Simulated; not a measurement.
## Ligand exchange: CH5GaO2 + CHF3O → CH5GaO3 + CHF3

Species: CH5GaO2 `C[O][GaH][OH]`, singlet; CHF3O `OC(F)(F)F`, singlet; CH5GaO3 `C[O][Ga]([OH])[OH]`, singlet; CHF3 (trifluoromethane) `FC(F)F`, singlet. The partners trade H for OH: Ga–H and C–OH bonds give way to Ga–OH and C–H.

Shapes, held fixed at every level: PBE0-D4/def2-TZVP. Flexible molecules stand in one conformer, not always the lowest. Programs: an electronic-structure code. Electronic energies: no zero-point or thermal term.

```json
{"level": "PBE-D4/def2-TZVPP", "kind": "GGA", "ΔE (kJ/mol)": "-64.9", "less CCSD(T)/def2-TZVPP": "+12.6", "core time (sum over the molecules)": "20 s"}
{"level": "B3LYP-D4/def2-TZVPP", "kind": "global hybrid", "ΔE (kJ/mol)": "-71.9", "less CCSD(T)/def2-TZVPP": "+5.6", "core time (sum over the molecules)": "34 s"}
{"level": "PBE0-D4/def2-TZVPP", "kind": "global hybrid", "ΔE (kJ/mol)": "-63.0", "less CCSD(T)/def2-TZVPP": "+14.5", "core time (sum over the molecules)": "23 s"}
{"level": "wB97X-V/def2-TZVPP", "kind": "range-separated hybrid", "ΔE (kJ/mol)": "-65.7", "less CCSD(T)/def2-TZVPP": "+11.8", "core time (sum over the molecules)": "60 s"}
{"level": "MP2/def2-TZVPP", "kind": "perturbation theory", "ΔE (kJ/mol)": "-85.4", "less CCSD(T)/def2-TZVPP": "-7.9", "core time (sum over the molecules)": "–"}
{"level": "CCSD/def2-TZVPP", "kind": "coupled cluster or CI", "ΔE (kJ/mol)": "-77.4", "less CCSD(T)/def2-TZVPP": "+0.1", "core time (sum over the molecules)": "–"}
{"level": "CCSD(T)/def2-TZVPP", "kind": "coupled cluster or CI", "ΔE (kJ/mol)": "-77.5", "less CCSD(T)/def2-TZVPP": "0.0", "core time (sum over the molecules)": "1.8 min"}
```

The highest level, CCSD(T)/def2-TZVPP, gives ΔE = -77.5 kJ/mol; the levels span -85.4 to -63.0. The column of differences is taken from that level and isn't an error. No measured value is set beside it here. Relativity is left out for Ga unless named. Correlated rows may include outer-core shells of Ga, which these sets cover unevenly. Core time is wall time times threads, on shared x86 and Arm servers, and rough.

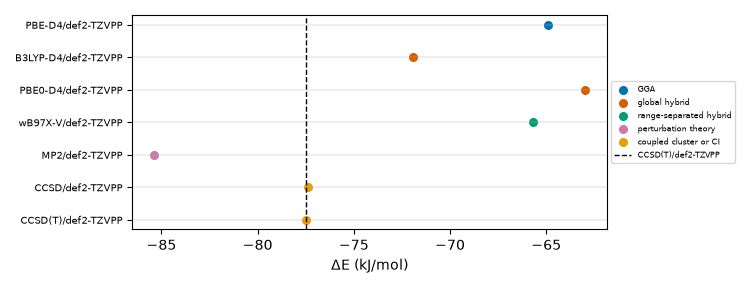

The values of the table, level by level.

Run times: 23 timed runs behind this (inputs of 5 to 10 atoms) took 0.65 s to 2.4 min of wall time each (median 4.1 s), on 2 to 4 threads of AMD EPYC 7R13 or Arm Neoverse V2 (where recorded), plus one NVIDIA H100 GPU for 3 of the runs. Among them: PBE-D4/def2-TZVPP single point (4 runs, 5 to 10 atoms), 0.65 to 3.8 s each on 2 to 4 threads; PBE0-D4/def2-TZVP vibrational analysis (3 runs, 5 to 9 atoms), 11 s to 2.4 min each on 2 to 4 threads, plus one NVIDIA H100 GPU for one of the runs. This isn't a like-for-like benchmark. Some hosts and some GPUs were shared, and the program was a development build.
